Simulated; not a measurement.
# TiO2 (model cell, started as CdI2 type): from the cell to its phonons, part 2 of 3

Aim: the vibrations of TiO2 (model cell, started as CdI2 type), their spectra, and whether the structure is stable.

DFT r2SCAN, scalar-relativistic, plane waves, PAW.

So far. Step 4 (Tight relaxation): The largest force component left is 0.35 meV/Å and the pressure is 0.001 GPa, within the tolerances set. The cell now holds 12.15 Å³/atom. The relaxed cell has a = 2.974, c = 4.760 Å (conventional setting).

The structure was built from a prototype and need not be the compound's stable phase.

## 5. Linear response at the zone centre

The zone centre comes first: it holds the modes that light can see, as far as symmetry allows. The response to a homogeneous field gives the Born charges and the dielectric tensor.

Input file input.yaml:

```yaml
crystal:
  lattice:
    - [2.973820211, -2.9528e-06, 0.0]
    - [-1.4869075483, 2.5754053255, 0.0]
    - [0.0, 0.0, 4.7603657471]
  atoms:
    - { symbol: Ti, position: [0.0, 0.0, 0.0] }
    - { symbol: O, position: [0.3333333333, 0.6666666667, 0.2005696188] }
    - { symbol: O, position: [0.6666666667, 0.3333333333, 0.7994303812] }
kpoints:
  mp_grid: { grid: [9, 9, 4] }
hamiltonian:
  xc: r2scan
scf:
  occupations: { method: fixed }
output:
  eigenvalues: true
phonons:
  method: dfpt
  dielectric: true
  rigid_motions: translations
```

Command:

```console
$ dft run input.yaml --threads 4 --pin off --max-ram 7168MiB --backend cpu --events-out ev --progress --plain --runs-dir out
```

Numbers of over 12 decimals in the logs are rounded to 6 here.

The log of the run:

```text
[...]
Crystal: 3 atoms, lattice volume = 36.459 Å³
Basis set: ecut = 500 eV, 941 PW (Γ), exchange–correlation on 144×144×216 points (216 copies of the dense FFT grid, shifted against one another)
Bands: 16, of which v1, the nominal top of the filled ones, is band 12 counted from 1 (11 counted from 0)
Symmetry: 12 space group operations
k-points: 95 of 324 (irreducible under 2 space group operations, time reversal used)
[...]
SCF iter   1: F=—  HF=-3645.799802 eV  |F-HF|=—  |Δ(HF+E_count)|=         —  Δρ=2.66e-2  dr2=3.25e-1  dr2_τ=1.98e-1  ethr=1.77e-3  ⟨swp⟩=3.9  Hψ=6828  notcnv=0  defer=133
[...]
SCF iter  10: F=-3645.817244 eV  HF=-3645.817244 eV  |F-HF|=2.46e-11  |Δ(HF+E_count)|=  2.46e-11  Δρ=5.55e-7  dr2=4.93e-11  dr2_τ=1.29e-11  ethr=1.00e-12  ⟨swp⟩=9.7  Hψ=9133  notcnv=0
SCF 1 converged in 10 iterations: F = -3645.817244 eV  dr2 = 4.93e-11
[...]
NSCF: frozen V_eff on 4 k-points
DFPT response loops at Γ: preconditioner auto → none (the input reference at scf.mixing.eps_inf says where Resta's filter doesn't serve); β = 0.50; Broyden in place of MSR1
── the response to a field inside a basis, on 10×10×4 k-points: an SCF that follows is theirs, and a resumed run solves both again ──
Bands: 13, of which v1, the nominal top of the filled ones, is band 12 counted from 1 (11 counted from 0)
k-points: 110 of 400 (irreducible under 4 space group operations)
[...]
Eigensolver: Dense (110 Hₖ)
SCF iter   1: F=—  HF=-3645.817233 eV  |F-HF|=—  |Δ(HF+E_count)|=         —  Δρ=1.63e-4  dr2=1.59e-6  dr2_τ=3.15e-6  ethr=1.00e-1
[...]
SCF iter   4: F=-3645.817241 eV  HF=-3645.817241 eV  |F-HF|=2.01e-8  |Δ(HF+E_count)|=   3.95e-7  Δρ=1.03e-5  dr2=1.03e-8  dr2_τ=7.50e-9  ethr=3.07e-9
SCF 1 converged in 4 iterations: F = -3645.817241 eV  dr2 = 1.03e-8
[...]
SCF converged after 10 iterations
Free energy (F): -3645.817244 eV
[...]
Internal energy: -3645.817244 eV  (E = F + TS)
E sigma→0 (E₀):  -3645.817244 eV
Fermi energy:    5.812275 eV
[...]
--- Band table (eV; the first three rows and the last of 95) ---
  k-point 0: bands = [... 8 lower, 1.8241, 5.4626, 5.4626, 5.5513, 8.7963, 8.7963, 10.5571, 13.1001]
  k-point 1: bands = [... 8 lower, 1.8334, 5.0369, 5.4435, 5.4435, 8.7903, 8.7903, 10.5914, 13.1260]
  k-point 2: bands = [... 8 lower, 2.2531, 4.4351, 5.4245, 5.4245, 8.7842, 8.7842, 10.6163, 13.1519]
  k-point 94: bands = [... 8 lower, 3.0418, 3.7435, 4.0946, 5.3556, 9.4713, 9.8827, 9.9127, 12.3244]
--- Phonons (Γ-DFPT): 4 representative perturbations + reference, on 95 of 324 k-points (Σ response iterations 27) ---
  k mesh reduced under 2 symmetry operations, with k and −k counted as one. Each operation leaves every solved perturbation unchanged. A smaller set is not considered because the functional reads the kinetic-energy density
  ASR residual: 1.367e-3 → 0.000e0 eV/Å²; symmetrization residual: 3.722e-4 eV/Å²
  ASR residual per site (eV/Å²): 1.37e-3 2.03e-4 2.03e-4
  Γ frequencies (cm⁻¹): 0.00 0.00 0.00 159.91 159.91 505.79 505.79 566.82 605.21
  ε∞ (high-frequency dielectric tensor):
        6.303455     0.000000    -0.000000
        0.000000     6.303455    -0.000000
       -0.000000    -0.000000     2.612335
  ε⁰ (static dielectric tensor: ions relaxed, cell fixed):
      138.880390     0.000000    -0.000000
        0.000000   138.880390     0.000000
       -0.000000     0.000000     3.430049
  ε⁰ − ε∞ (ionic part):
      132.576936     0.000000    -0.000000
        0.000000   132.576936     0.000000
       -0.000000     0.000000     0.817713
  softest optical mode at Γ: 159.91 cm⁻¹; the repairs (sum rule, projections) moved no ω² at Γ by more than (8.04 cm⁻¹)²
  Born effective charges Z* (e; rows j = field, columns β = displacement):
    site 0:
         6.94068    0.00000   -0.00000
        -0.00000    6.94068   -0.00000
        -0.00000   -0.00000    1.93214
    site 1:
        -3.47034   -0.00000    0.00000
         0.00000   -3.47034    0.00000
         0.00000    0.00000   -0.96607
    site 2:
        -3.47034   -0.00000    0.00000
         0.00000   -3.47034    0.00000
         0.00000    0.00000   -0.96607
  Z* charge neutrality: 1.894e-3 e pre-enforcement
  solved inside a basis spanned on kpoints, on 10×10×4 k-points, its susceptibility summed on 14×14×8: ε∞ is read to err by 1.9e-2, Z* by 2.3e-2 e (field_mesh: kpoints solves on kpoints); Z* is corrected for what the basis lacks
  optical modes at Γ without the LO–TO term, one row a degenerate level:
      ω (cm⁻¹)  modes    IR ((D/Å)²/amu)
        159.91      2           115.9028
        505.79      2             0.0000
        566.82      1             4.4909
        605.21      1             0.0000
  optical modes at Γ + LO–TO along q̂ = [1.0000, 0.0000, 0.0000]:
      ω (cm⁻¹)  modes    IR ((D/Å)²/amu)
        159.91      1            57.9514
        505.79      2             0.0000
        566.82      1             4.4909
        605.21      1             0.0000
        750.60      1            57.9514
  optical modes at Γ + LO–TO along q̂ = [0.0000, 1.0000, 0.0000]:
      ω (cm⁻¹)  modes    IR ((D/Å)²/amu)
        159.91      1            57.9514
        505.79      2             0.0000
        566.82      1             4.4909
        605.21      1             0.0000
        750.60      1            57.9514
  optical modes at Γ + LO–TO along q̂ = [0.0000, 0.0000, 1.0000]:
      ω (cm⁻¹)  modes    IR ((D/Å)²/amu)
        159.91      2           115.9028
        505.79      2             0.0000
        605.21      1             0.0000
        649.51      1             4.4909
```

Elapsed: 57 s, on 4 threads of Arm Neoverse V2, shared host; peak memory 1.4 GiB; 3.7 min of CPU time.

This step gave:

```
sum-rule residual before enforcement                    : 0.001367 eV/Å²
miss of the charge sum rule                             : 0.001894 e
estimated error of the dielectric tensor                : 0.01896
estimated error of the Born charges                     : 0.02329 e
point group                                             : -3m
highest optical mode at the zone centre (no LO-TO term) : 605.2 cm⁻¹
lowest optical zone-centre mode                         : 159.9 cm⁻¹
mean high-frequency dielectric constant                 : 5.073
largest Born charge (third of the trace)                : 5.271 e
mean static dielectric constant                         : 93.73
top of the zone-centre spectrum with the field          : 750.6 cm⁻¹
```

Without the LO-TO term. Patterns of degenerate modes are one choice out of their space. Modes at Γ, with each element's share of the kinetic energy:

```csv
mode,frequency (cm⁻¹),symmetry,Ti %,O %
1,0.0,acoustic,60,40
2,0.0,acoustic,60,40
3,0.0,acoustic,60,40
4,159.9,Eu,40,60
5,159.9,Eu,40,60
6,505.8,Eg,0,100
7,505.8,Eg,0,100
8,566.8,A2u,40,60
9,605.2,A1g,0,100
```

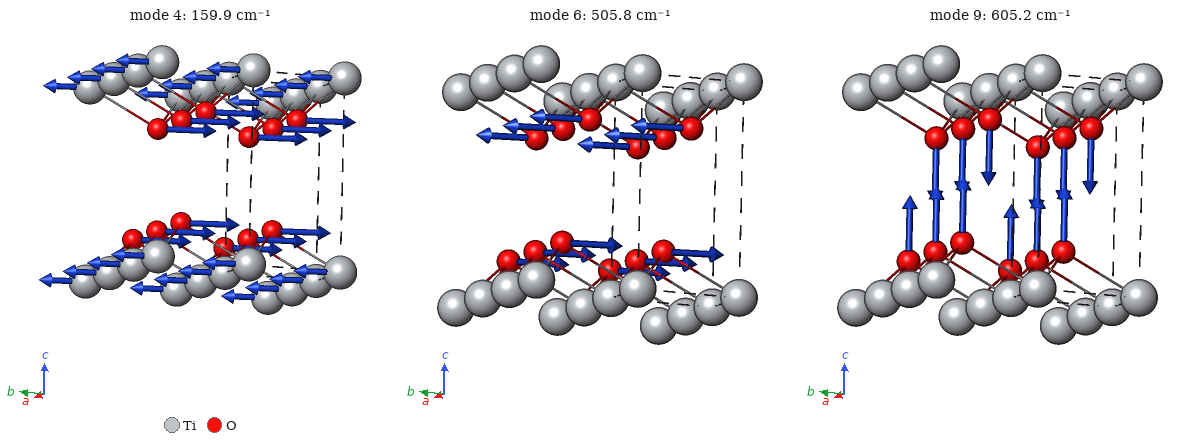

Displacement patterns of modes 4, 6 and 9 at Γ; arrows are exaggerated. Bonds to atoms that aren't drawn are left out. 3×2×1 cells are drawn. Some periodic images of atoms are drawn too.

Optical modes at the zone centre, without and with the macroscopic field of the longitudinal modes; each column is sorted by frequency, so a row need not hold one and the same mode. Modes with and without the field, by row:

```csv
rank among optical modes,no field (cm⁻¹),"q along (1, 0, 0) (cm⁻¹)","q along (0, 0, 1) (cm⁻¹)"
1,159.9,159.9,159.9
2,159.9,505.8,159.9
3,505.8,505.8,505.8
4,505.8,566.8,505.8
5,566.8,605.2,605.2
6,605.2,750.6,649.5
```

Born charge (rows field, columns displacement) (e), principal values of the symmetric part by kind of site:

```csv
atom,atoms with these values,low,middle,high,mean
Ti1,1,1.93,6.94,6.94,5.27
O2,2,-3.47,-3.47,-0.97,-2.64
```

In full for O2:

```
-3.47  0.00  0.00
 0.00 -3.47  0.00
 0.00  0.00 -0.97
```

High-frequency dielectric tensor:

```
6.30 0.00 0.00
0.00 6.30 0.00
0.00 0.00 2.61
```

Static dielectric tensor (ions relaxed, fixed cell):

```
138.9   0.0   0.0
  0.0 138.9   0.0
  0.0   0.0   3.4
```

Transverse modes. Lines of the infrared spectrum (strongest = 100):

```csv
position (cm⁻¹),label,relative intensity
160,Eu,100
506,Eg,0.0
567,A2u,3.9
605,A1g,0.0
```

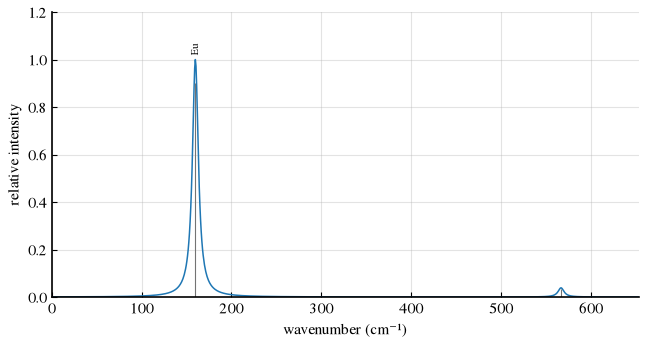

The infrared spectrum, broadened with Lorentzians of width 8 cm⁻¹; bars mark the lines.

Before it was imposed, the acoustic sum rule was missed by 0.0014 eV/Å² and the charge sum rule by 0.0019 e. Small misses are needed for a sound result but don't prove that mesh and cutoff are converged. The lowest optical mode is real, 160 cm⁻¹.

## 6. Response at finite wavevector

Stability and thermal properties need the whole zone. Linear response on a 3×3×2 q mesh gives force constants as far as a supercell of that size would, and the tensors from the zone-centre run are typed in so that the long-range dipole term is interpolated apart.

input.yaml, the sections that differ from step 5:

```yaml
phonons:
  method: dfpt
  qmesh: [3, 3, 2]
  temperatures: { t_max: 1000, t_step: 50 }
  qpath:
    path:
      - [[0.0, 0.0, 0.0], [0.5, 0.0, 0.0], [0.33333333, 0.33333333, 0.0], [0.0, 0.0, 0.0], [0.0, 0.0, 0.5], [0.5, 0.0, 0.5], [0.33333333, 0.33333333, 0.5], [0.0, 0.0, 0.5]]
      - [[0.5, 0.0, 0.5], [0.5, 0.0, 0.0]]
      - [[0.33333333, 0.33333333, 0.5], [0.33333333, 0.33333333, 0.0]]
    npoints: 10
  non_analytic_term:
    high_frequency_dielectric_tensor: [[6.3035, 0.0, 0.0], [0.0, 6.3035, 0.0], [0.0, 0.0, 2.6123]]
    born_effective_charges:
      - { species: Ti, tensor: [[6.9407, 0.0, 0.0], [0.0, 6.9407, 0.0], [0.0, 0.0, 1.9321]] }
      - { species: O, tensor: [[-3.4703, 0.0, 0.0], [0.0, -3.4703, 0.0], [0.0, 0.0, -0.9661]] }
      - { species: O, tensor: [[-3.4703, 0.0, 0.0], [0.0, -3.4703, 0.0], [0.0, 0.0, -0.9661]] }
    source: "zone-centre run at this cell"
# crystal, kpoints, hamiltonian, scf, output: as in step 5
```

The log of the run:

```text
Warning: phonons: the dynamical matrix that this run interpolates holds no multipole term above the dipole-dipole one, and a site of this crystal is no centre of inversion, so its interpolated transverse optical and acoustic branches and sound speeds can stay off near Gamma, and the density of states and the thermodynamics with them. What a run solves at a wave vector of phonons.qpoints, Gamma apart, where the deck admits one, is free of this, and under fd what a larger phonons.supercell samples
[...]
Crystal: 3 atoms, lattice volume = 36.459 Å³
Basis set: ecut = 500 eV, 941 PW (Γ), exchange–correlation on 144×144×216 points (216 copies of the dense FFT grid, shifted against one another)
Bands: 16, of which v1, the nominal top of the filled ones, is band 12 counted from 1 (11 counted from 0)
Symmetry: 12 space group operations
k-points: 95 of 324 (irreducible under 2 space group operations, time reversal used)
[...]
SCF iter   1: F=—  HF=-3645.799802 eV  |F-HF|=—  |Δ(HF+E_count)|=         —  Δρ=2.66e-2  dr2=3.25e-1  dr2_τ=1.98e-1  ethr=1.77e-3  ⟨swp⟩=3.9  Hψ=6828  notcnv=0  defer=133
[...]
SCF iter  11: F=-3645.817244 eV  HF=-3645.817244 eV  |F-HF|=1.82e-12  |Δ(HF+E_count)|=  2.27e-12  Δρ=3.94e-8  dr2=3.58e-13  dr2_τ=3.63e-14  ethr=1.00e-12  ⟨swp⟩=8.3  Hψ=8144  notcnv=0
SCF 1 converged in 11 iterations: F = -3645.817244 eV  dr2 = 3.58e-13
[...]
SCF converged after 11 iterations
Free energy (F): -3645.817244 eV
[...]
Internal energy: -3645.817244 eV  (E = F + TS)
E sigma→0 (E₀):  -3645.817244 eV
Fermi energy:    5.812275 eV
[...]
--- Band table (eV; the first three rows and the last of 95) ---
  k-point 0: bands = [... 8 lower, 1.8241, 5.4626, 5.4626, 5.5513, 8.7963, 8.7963, 10.5571, 13.1001]
  k-point 1: bands = [... 8 lower, 1.8334, 5.0369, 5.4435, 5.4435, 8.7903, 8.7903, 10.5914, 13.1260]
  k-point 2: bands = [... 8 lower, 2.2531, 4.4351, 5.4245, 5.4245, 8.7842, 8.7842, 10.6163, 13.1519]
  k-point 94: bands = [... 8 lower, 3.0418, 3.7435, 4.0946, 5.3556, 9.4713, 9.8827, 9.9127, 12.3244]
[...]
ASR residual: 1.338e-3 → 0.000e0 eV/Å²; symmetrization residual: 3.722e-4 eV/Å²
  ASR residual per site (eV/Å²): 1.34e-3 2.17e-4 2.17e-4
  Γ frequencies (cm⁻¹): 0.00 0.00 0.00 159.91 159.91 505.79 505.79 566.82 605.21
--- Phonons (arbitrary-q DFPT): 6 irreducible q on the 3×3×2 mesh ---
  q = [0.0000, 0.0000, 0.0000] (star 1, of the zone-centre solve; hermiticity 1.64e-5, symmetrization 1.64e-5): -0.00 -0.00 -0.00 159.91 159.91 505.79 505.79 566.82 605.21
  q = [0.0000, 0.0000, -0.5000] (star 1, 4 solved perturbations in 412 linear systems a pass and spin channel, the states on 163 of 324 k-point pairs; hermiticity 5.23e-7, symmetrization 5.58e-8): 19.69 19.69 50.63 164.75 164.75 504.81 504.81 602.56 651.00
[...]
sum rule: each row above includes the acoustic sum rule's correction from the zone centre's row sums; it moved no ω² by more than (2.76 cm⁻¹)²
  mesh force constants: q→R imaginary residual 0.00e0; ASR residual 1.338e-3 → 0.000e0 eV/Å²; symmetrization residual 1.599e-14 eV/Å²
  interpolated dispersion: 94 rows × 9 modes
  density of states and harmonic sums: on the 24×24×14 q-mesh, interpolated from the force constants of a 3×3×2 supercell (with the dipole–dipole term of supplied tensors)
  largest difference from the sums on the solved wave vectors: F 5.66e-2 eV, S 7.15e-5 and C_V 2.46e-5 eV/K
  zero-point energy: 0.214975 eV/cell   skipped modes (ω ≤ 0): 411, of them read as no rigid motion or as one in doubt: 408 (5.667e-1 modes/cell left out, lowest -123.48 cm⁻¹)   left out of the sums: 6.30e-2 of the cell's modes: C_V's classical limit lies that fraction below 3 k_B per atom; for a crystal, a wire or a layer, F and S can be off by more, and a phonons.interpolated_qmesh denser along its periods is the remedy for the sampling
```

It took 5.2 min on 4 threads; peak memory 1.9 GiB; 21 min of CPU time.

Numbers from this step:

| Quantity | Value |
| --- | --- |
| sum-rule residual before enforcement | 0.001338 eV/Å² |
| lowest frequency on the path | -123.5 cm⁻¹ |
| highest frequency on the path or at a solved wavevector | 750.7 cm⁻¹ |
| lowest mode on the q mesh (acoustic modes at Γ apart) | -123.5 cm⁻¹ |

Frequencies (cm⁻¹) solved at each irreducible wavevector; negative means imaginary. Frequencies by wavevector, by row:

```csv
q in reciprocal lattice units,star,mode 1,mode 2,mode 3,mode 4,mode 5,mode 6,mode 7,mode 8,mode 9
0 0 0,1,0,0,0,159.9,159.9,505.8,505.8,566.8,605.2
0 0 -0.5,1,19.7,19.7,50.6,164.8,164.8,504.8,504.8,602.6,651
0 0.3333 0,6,67.6,95.1,278.1,327.6,439.2,457,532.3,586.9,706.2
0 0.3333 -0.5,6,91.8,95,278.4,328.8,442.4,456.7,540.2,577,686
0.3333 0.3333 0,2,-123.5,312.6,312.6,331.2,464,464,544.8,544.8,647.5
0.3333 0.3333 -0.5,2,-111.5,310.3,310.3,340.6,453.5,453.5,551.3,551.3,645
```

Interpolated from a 3×3×2 q mesh, rough between the solved points, with the LO-TO term (at Γ the limit along the path; where Γ stands inside the path, tables give the limit on arrival). Phonon branches along the path, in cm⁻¹:

```csv
point,branch 1,branch 2,branch 3,branch 4,branch 5,branch 6,branch 7,branch 8,branch 9
Γ,0,0,0,160,506,506,567,605,751
M,-88,125,239,402,429,473,488,612,671
K,-124,313,313,331,464,464,545,545,648
Γ,0,0,0,160,506,506,567,605,751
A,20,20,51,165,165,505,505,603,651
L,-24,134,226,402,432,479,482,596,671
H,-112,310,310,341,454,454,551,551,645
A,20,20,51,165,165,505,505,603,651
jump to L,-24,134,226,402,432,479,482,596,671
M,-88,125,239,402,429,473,488,612,671
jump to H,-112,310,310,341,454,454,551,551,645
K,-124,313,313,331,464,464,545,545,648
```

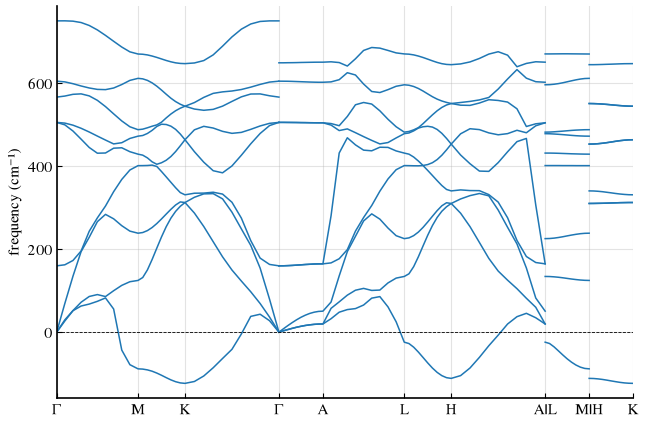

Phonon branches along the path.

The phonon density of states has structure finer than the step of the table below, so its rows give means over 50 cm⁻¹, whole bins alone (the curve runs from -125 to 755 cm⁻¹). Peaks (cm⁻¹: height): -85.0: 0.00708, 45.0: 0.0118, 285.0: 0.0180, 405.0: 0.0199, 475.0: 0.0323, 585.0: 0.0307, 675.0: 0.0206.

Tetrahedra on a 24×24×14 mesh, mean over bins of 10 cm-1. Interpolated from a 3×3×2 q mesh, rough between the solved points. The phonon density of states by wavenumber; means over each step:

```csv
wavenumber (cm⁻¹),phonon density of states (1/cm⁻¹/cell)
-100,0.00502
-50,0.00504
0,0.00279
50,0.00809
100,0.00649
150,0.00746
200,0.00661
250,0.0117
300,0.0140
350,0.00883
400,0.0151
450,0.0143
500,0.0214
550,0.0179
600,0.0151
650,0.00990
700,0.00914
```

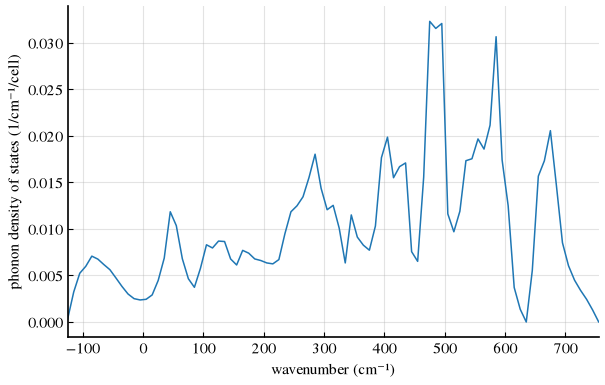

Phonon density of states against wavenumber.

[end of part 2 of 3]

[Logs are printed without paths, hosts, clocks, repeated set-up lines and the standing remarks that a program may print on its own settings, such as how far it seeks lower states.]

[Hosts, paths, dates, database ids (printed as entryN), source tags and the programs' standing remarks are cut or masked in the printed files.]
